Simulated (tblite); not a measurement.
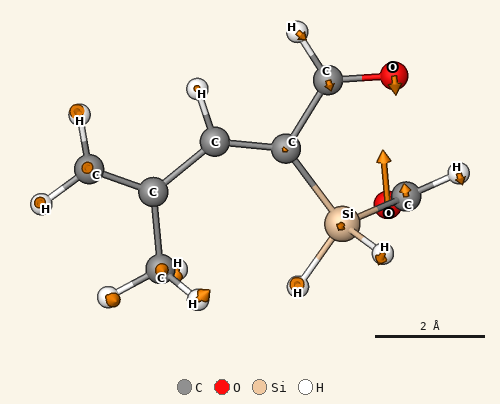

This is a relaxation of C7H10O2Si. The starting structure is drawn; orange arrows show the displacements, at their true length. The two geometries are superimposed by the best rigid fit.

The picture is a ball-and-stick view, seen at a tilt.

These are results of tblite 0.8.0, GFN2-xTB geometry optimisation, gas phase, not measurements. 

Q: Describe the change and its energy.

A: After 157 geometry steps the energy has fallen by 0.325 eV. The largest move after the best rigid fit is that of an O atom, 1.08 Å. Largest moves by element: O 1.08 Å, H 0.64 Å, C 0.35 Å, Si 0.18 Å. Some distances before and after: C–Si 1.841 → 1.900 Å, C–Si 1.876 → 1.922 Å, C–C 1.498 → 1.455 Å, C–C 1.468 → 1.445 Å. Among the angles between lasting bonds that change: C–Si–C 113.1° → 102.2°, H–Si–H 103.1° → 113.3°, C–C–Si 112.8° → 107.3°. Among other motions, groups turn about C–Si by about 30°. The run took 1.4 s on 1 thread of Arm Neoverse V1, with other jobs on the host.
